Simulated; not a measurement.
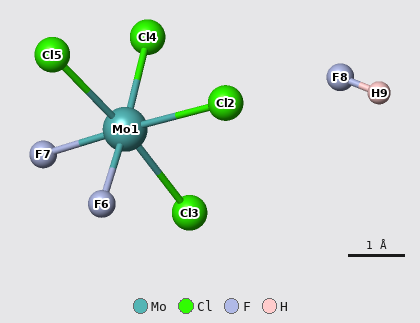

*The starting structure (ball-and-stick view, seen at a tilt; atoms are numbered from 1 in the order of the input). Sticks mark near contacts.*

Bond lengths as drawn: Cl–Mo 2.25 to 2.29 Å, F–H 0.90 Å and F–Mo 1.82 Å.

Nudged elastic band, with input and output: MoHCl₄F₃ (part 1 of 2)

- system: MoHCl₄F₃
- method: RHF/def2-SVP

The run did not end well. One setting was made poor on purpose. It belongs to a series of runs on one base structure; here: band between the two ends.

### Input
```yaml
crystal:
  periodic: [false, false, false]
  atoms:
    - { symbol: Mo, position_ang: [-0.335069, -0.260241, -0.219277] }
    - { symbol: Cl, position_ang: [-0.233601, -0.148041, 2.042904] }
    - { symbol: Cl, position_ang: [1.93521, -0.353754, -0.386182] }
    - { symbol: Cl, position_ang: [-0.372609, 1.976331, -0.457578] }
    - { symbol: Cl, position_ang: [-2.621544, -0.359347, -0.168747] }
    - { symbol: F, position_ang: [-0.343403, -2.078348, -0.115744] }
    - { symbol: F, position_ang: [-0.420928, -0.452484, -2.024757] }
    - { symbol: F, position_ang: [2.218117, 2.498583, 1.950689] }
    - { symbol: H, position_ang: [2.543526, 2.1858, 2.730994] }
basis:
  gaussian: { orbitals: def2-SVP }
hamiltonian:
  xc: hf
neb:
  order_check: false
  images: 9
  f_tol: 0.05
  max_iterations: 3
  final_atoms:
    - { symbol: Mo, position_ang: [-0.69114341, -0.10552054, -0.59411203] }
    - { symbol: Cl, position_ang: [2.02910246, 1.5738377, 3.19170459] }
    - { symbol: Cl, position_ang: [2.91111121, -0.76334444, 0.21816562] }
    - { symbol: Cl, position_ang: [-1.13713843, 1.65347709, 0.83706995] }
    - { symbol: Cl, position_ang: [-2.84944171, -0.56304856, -1.24123685] }
    - { symbol: F, position_ang: [-0.39760691, -1.54232973, 0.45889124] }
    - { symbol: F, position_ang: [-0.08195037, 0.62540964, -2.12301927] }
    - { symbol: F, position_ang: [1.63622847, 0.242641, 0.01804094] }
    - { symbol: H, position_ang: [0.95053769, 1.88737683, 2.58679781] }
  initial_path:
    images:
      - { positions_ang: [[-0.335069, -0.260241, -0.219277], [-0.233601, -0.148041, 2.042904], [1.93521, -0.353754, -0.386182], [-0.372609, 1.976331, -0.457578], [-2.621544, -0.359347, -0.168747], [-0.343403, -2.078348, -0.115744], [-0.420928, -0.452484, -2.024757], [2.218117, 2.498583, 1.950689], [2.543526, 2.1858, 2.730994]] }
      - { positions_ang: [[-0.27064014, -0.21099553, -0.17084062], [-0.16983916, -0.10106758, 2.17015935], [2.00726771, -0.28557194, -0.32142989], [-0.30155274, 2.03992991, -0.3789751], [-2.5615048, -0.29051432, -0.11335135], [-0.2766326, -2.01922662, -0.07460996], [-0.35238714, -0.37820996, -1.96872899], [2.04807862, 2.28436643, 1.67470764], [2.24690925, 1.9697886, 2.53537093]] }
      - { positions_ang: [[-0.20621129, -0.16175006, -0.12240424], [-0.10607732, -0.05409416, 2.2974147], [2.07932543, -0.21738988, -0.25667777], [-0.23049649, 2.10352882, -0.30037221], [-2.5014656, -0.22168164, -0.0579557], [-0.20986219, -1.96010524, -0.03347593], [-0.28384628, -0.30393592, -1.91270099], [1.87804024, 2.07014987, 1.39872629], [1.9502925, 1.75377719, 2.33974785]] }
      - { positions_ang: [[-0.14178243, -0.11250459, -0.07396785], [-0.04231547, -0.00712073, 2.42467004], [2.15138314, -0.14920782, -0.19192566], [-0.15944023, 2.16712773, -0.22176931], [-2.4414264, -0.15284896, -0.00256004], [-0.14309179, -1.90098385, 0.00765811], [-0.21530542, -0.22966187, -1.85667298], [1.70800186, 1.8559333, 1.12274493], [1.65367575, 1.53776579, 2.14412478]] }
      - { positions_ang: [[-0.07735357, -0.06325912, -0.02553147], [0.02144637, 0.03985269, 2.55192539], [2.22344085, -0.08102576, -0.12717355], [-0.08838398, 2.23072665, -0.14316642], [-2.3813872, -0.08401628, 0.05283561], [-0.07632139, -1.84186247, 0.04879214], [-0.14676456, -0.15538783, -1.80064498], [1.53796348, 1.64171674, 0.84676358], [1.35705899, 1.32175439, 1.9485017]] }
      - { positions_ang: [[-0.01292472, -0.01401365, 0.02290491], [0.08520821, 0.08682611, 2.67918074], [2.29549856, -0.0128437, -0.06242144], [-0.01732772, 2.29432556, -0.06456352], [-2.321348, -0.0151836, 0.10823126], [-0.00955099, -1.78274109, 0.08992618], [-0.0782237, -0.08111379, -1.74461697], [1.3679251, 1.42750017, 0.57078222], [1.06044224, 1.10574298, 1.75287863]] }
      - { positions_ang: [[-0.14856846, -0.03231503, -0.10049848], [0.47398706, 0.38422843, 2.78168551], [2.41862109, -0.16294385, -0.00630403], [-0.24128987, 2.16615586, 0.11576317], [-2.42696674, -0.12475659, -0.16166236], [-0.08716217, -1.73465882, 0.16371919], [-0.07896903, 0.0601909, -1.82029743], [1.42158578, 1.19052834, 0.46023396], [1.03846133, 1.26206975, 1.91966246]] }
      - { positions_ang: [[-0.2842122, -0.0506164, -0.22390186], [0.86276591, 0.68163075, 2.88419028], [2.54174362, -0.31304399, 0.04981339], [-0.46525201, 2.03798617, 0.29608987], [-2.53258548, -0.23432958, -0.43155599], [-0.16477336, -1.68657655, 0.2375122], [-0.07971436, 0.20149558, -1.89597789], [1.47524645, 0.9535565, 0.34968571], [1.01648042, 1.41839652, 2.0864463]] }
      - { positions_ang: [[-0.41985594, -0.06891778, -0.34730525], [1.25154476, 0.97903307, 2.98669505], [2.66486615, -0.46314414, 0.1059308], [-0.68921415, 1.90981648, 0.47641656], [-2.63820422, -0.34390257, -0.70144961], [-0.24238454, -1.63849428, 0.31130521], [-0.0804597, 0.34280027, -1.97165835], [1.52890712, 0.71658467, 0.23913745], [0.99449951, 1.57472329, 2.25323014]] }
      - { positions_ang: [[-0.55549967, -0.08721916, -0.47070864], [1.64032361, 1.27643538, 3.08919982], [2.78798868, -0.61324429, 0.16204821], [-0.91317629, 1.78164679, 0.65674326], [-2.74382296, -0.45347557, -0.97134323], [-0.31999573, -1.590412, 0.38509823], [-0.08120503, 0.48410495, -2.04733881], [1.58256779, 0.47961284, 0.12858919], [0.9725186, 1.73105006, 2.42001397]] }
      - { positions_ang: [[-0.69114341, -0.10552054, -0.59411203], [2.02910246, 1.5738377, 3.19170459], [2.91111121, -0.76334444, 0.21816562], [-1.13713843, 1.65347709, 0.83706995], [-2.84944171, -0.56304856, -1.24123685], [-0.39760691, -1.54232973, 0.45889124], [-0.08195037, 0.62540964, -2.12301927], [1.63622847, 0.242641, 0.01804094], [0.95053769, 1.88737683, 2.58679781]] }
```

Launch command:
```bash
dft run input.yaml --threads 4 --pin off --max-ram 5120MiB --backend cpu --events-out ev --progress --plain --runs-dir out
```

### The program's output
```
Engine: dft, aarch64-unknown-linux-gnu
Functional definition: HF
  exchange = exact_x
  correlation = 0
1526 factors; integrals over basis functions are off by at most 3.7e-4 eV
mean field evaluation 1: about -59949.2752 eV, gradient 7.8e1 eV
mean field evaluation 2: about -59949.5705 eV, gradient 7.8e1 eV
mean field evaluation 4: about -59963.0412 eV, gradient 1.5e1 eV
mean field evaluation 8: about -59963.4649 eV, gradient 8.7e-1 eV
mean field evaluation 16: about -59949.8705 eV, gradient 5.4e1 eV
mean field evaluation 32: about -59951.1080 eV, gradient 5.3e1 eV
mean field evaluation 64: about -59957.6787 eV, gradient 5.3e0 eV
mean field evaluation 96: about -59958.1633 eV, gradient 2.0e1 eV
mean field evaluation 128: about -59962.9095 eV, gradient 4.6e0 eV
mean field -59963.46986105 eV, -2203.6168726939 hartree, gradient 7.4e-5 eV, S^2 0.000000; 0 other end points of the search recorded, 0 dependent functions left out
the calculation of the forces begins
reference -59963.46986105 eV, -2203.6168726939 hartree; 55, 55 occupied and 95, 95 virtual orbitals, 1526 factors
1520 factors; integrals over basis functions are off by at most 1.0e-3 eV
mean field evaluation 160: about -59959.1827 eV, gradient 2.9e1 eV
mean field evaluation 192: about -59937.6333 eV, gradient 4.7e1 eV
mean field evaluation 224: about -59957.9401 eV, gradient 5.2e0 eV
mean field evaluation 256: about -59942.8217 eV, gradient 3.5e1 eV
mean field evaluation 288: about -59961.1808 eV, gradient 1.7e1 eV
mean field -59963.69952102 eV, -2203.6253125421 hartree, gradient 2.3e-5 eV, S^2 0.000000; 1 other end points of the search recorded, 0 dependent functions left out
[... from here on the field's lines of each further geometry are left out, up to the last ...]
NEB iter   1: max|band force component| = 1.894e1 eV/Å  barrier→ = 9.7416 eV  barrier← = 9.9712 eV  Δτ_max = 0.2000 Å  (3206 SCF iters)
NEB iter   2: max|band force component| = 5.156e0 eV/Å  barrier→ = 5.7708 eV  barrier← = 6.0005 eV  Δτ_max = 0.2000 Å  (701 SCF iters)
the calculation of the forces begins
reference -59963.28876719 eV, -2203.6102176174 hartree; 55, 55 occupied and 95, 95 virtual orbitals, 1529 factors
these checks for a lower state are left out or cut short: starts, cluster_reference, orbital_swaps, neighbouring_geometries, increment
1526 factors; integrals over basis functions are off by at most 1.0e-3 eV
mean field -59963.52315557 eV, -2203.6188312314 hartree, gradient 2.7e-5 eV, S^2 0.000000; 0 other end points of the search recorded, 0 dependent functions left out
the calculation of the forces begins
reference -59963.52315557 eV, -2203.6188312314 hartree; 55, 55 occupied and 95, 95 virtual orbitals, 1526 factors
NEB iter   3: max|band force component| = 2.462e0 eV/Å  barrier→ = 4.8471 eV  barrier← = 5.0768 eV  Δτ_max = 0.2000 Å  (681 SCF iters)
```

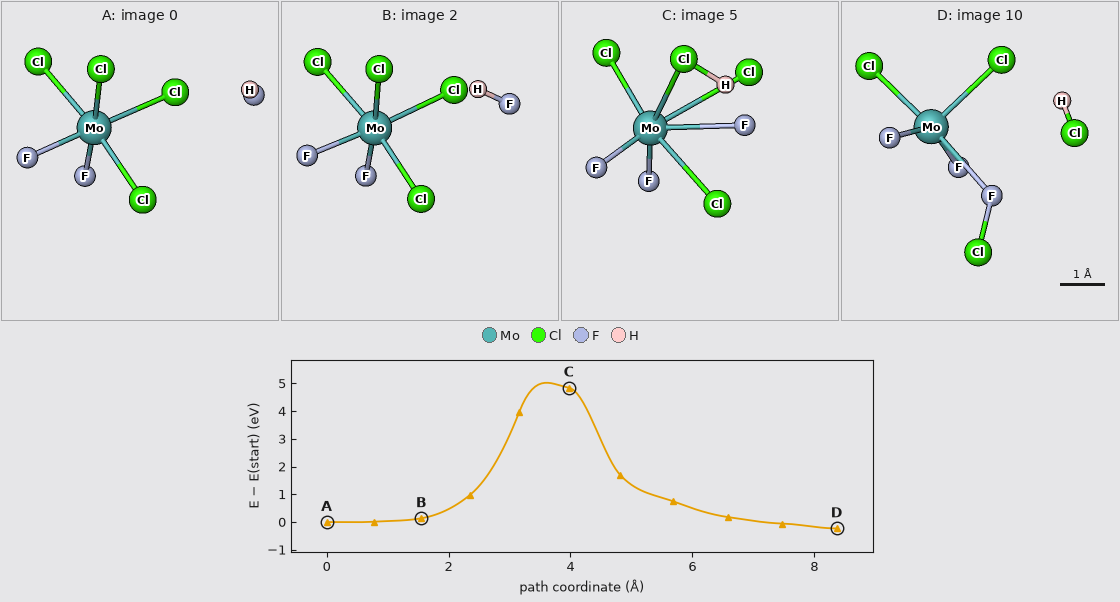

*Images of the last band (counted from 0; ball-and-stick, seen at a tilt) above the energy along the path; the line is a cubic interpolation that uses the forces.*

The highest image is number 5, 4.847 eV above the start and 5.077 eV above the end; the end lies 0.230 eV below the start. The path is 8.37 Å long. The band had not converged after 3 iterations.

Time and hardware: the run behind this (9 atoms in its input) lasted 2.6 min of wall time on 4 threads of Arm Neoverse V2, with a peak memory of 0.59 GiB. The host was shared, and the program was a development build.
